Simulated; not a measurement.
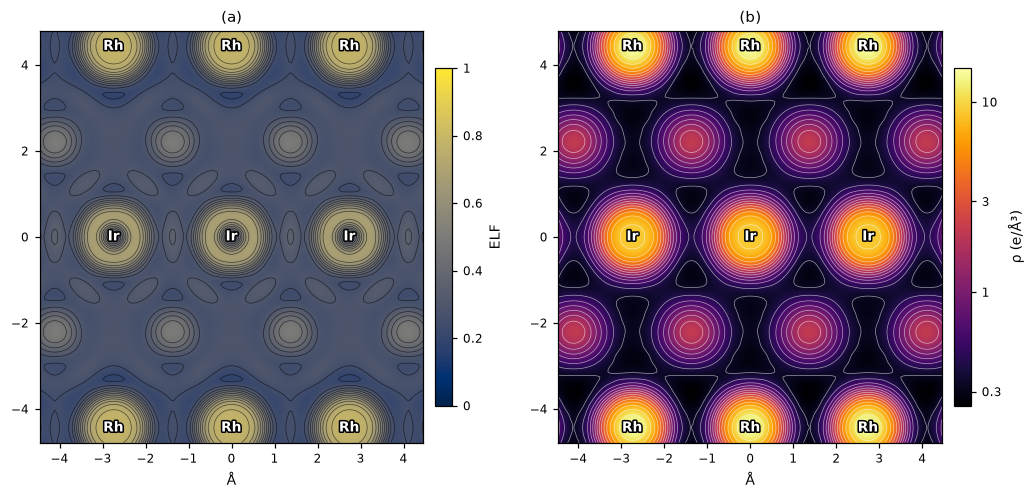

Ir$_{3}$Rh. (a) electron localisation function; (b) valence charge density (pseudo) on the (100) plane of the conventional cell.

Space group P-6m2; a structure generated by program, which may or may not match a known phase; computed without spin polarisation.

The calculation used an electronic-structure code, DFT PBE, scalar-relativistic, plane waves, PAW.

```xyz
4
Lattice="2.7415 0.0000 0.0000 -1.3707 2.3742 0.0000 0.0000 0.0000 8.8734" Properties=species:S:1:pos:R:3 pbc="T T T"
Ir    0.0000    0.0000    0.0000
Ir    0.0000    1.5828    2.2215
Ir    0.0000    1.5828    6.6519
Rh    0.0000    0.0000    4.4367
```

What does the map show?

Answer.
- The plane passes through Ir and Rh nuclei.
- Atoms just off the plane (Ir, 0.8 Å away) can leave unmarked features too.
- Ir–Ir (2.74 Å): ρ at the midpoint is about 0.43 e/Å³; the ELF is about 0.35 at the midpoint (no localised pair shows between them).
- Rh–Rh (2.74 Å): the density is about 0.33 e/Å³ at the midpoint; the ELF is about 0.25 at the midpoint (no shared electron pair shows on this line).
- Between the atoms the lowest density in this plane is 0.25 e/Å³.
- The features right at Ir and Rh lie inside the PAW spheres, where the map follows smoothed inner orbitals and isn't to be read closely.

Does the calculation give a band gap?

Answer. It is metallic or semimetallic at this level of theory: no gap opens.

The PBE cell relaxation behind this (4 atoms in its input) took 74 s on one thread of Arm Neoverse V1, with a peak memory of 0.51 GiB. Command: `dft run input.yaml --threads 1 --pin off --max-ram 3072MiB --backend cpu --events-out ev --progress --plain --runs-dir out`. The host was shared, so the time is rough. The program was a development build.
